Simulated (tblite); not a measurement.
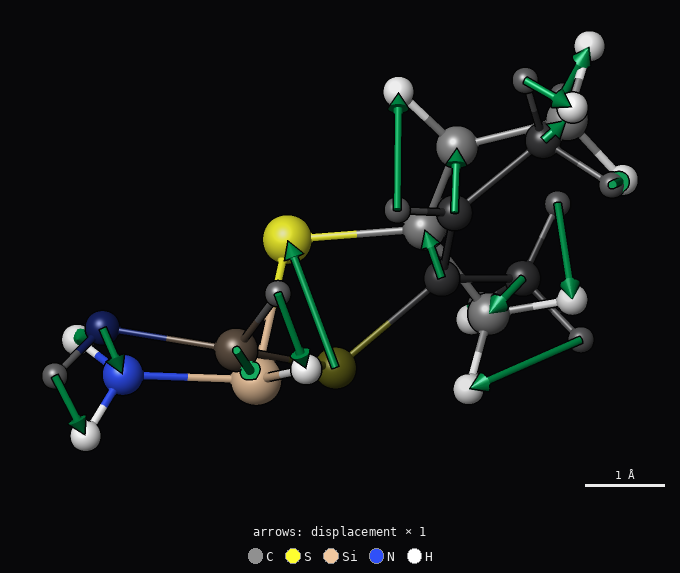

This is a relaxation of C₄H₁₀NSSi (multiplicity 2). The starting structure is drawn faded, the final one solid; green arrows show the displacements, at their true length. The two geometries are superimposed by the best rigid fit.

A ball-and-stick model, seen from a free direction.

These are results of tblite, GFN2-xTB geometry optimisation, gas phase, not measurements. 

> Describe the change and its energy.

The S atom moves most after the best rigid fit: 1.76 Å. Largest moves by element: S 1.76 Å, H 1.71 Å, C 0.89 Å, Si 0.81 Å, N 0.65 Å. Near-neighbour distances that change, for instance: H–N 1.066 → 1.007 Å, S–Si 2.110 → 2.169 Å, C–H 1.141 → 1.090 Å, N–Si 1.765 → 1.722 Å. Bond angles that change, for instance: S–Si–N 115.7° → 103.3°, C–C–C 117.5° → 128.2°, C–S–Si 108.5° → 98.3°. Among other motions, groups turn about C–S by about 115°, C–C by about 70°, S–Si by about 50°. The energy falls by 78.1 kJ/mol in 219 geometry steps.

Time and hardware: the GFN2-xTB geometry optimisation behind this (17 atoms in its input) needed 1.6 s (wall time) on one thread of Arm Neoverse V2, with a peak memory of 0.18 GiB. The host was shared with other jobs, which can slow a run.
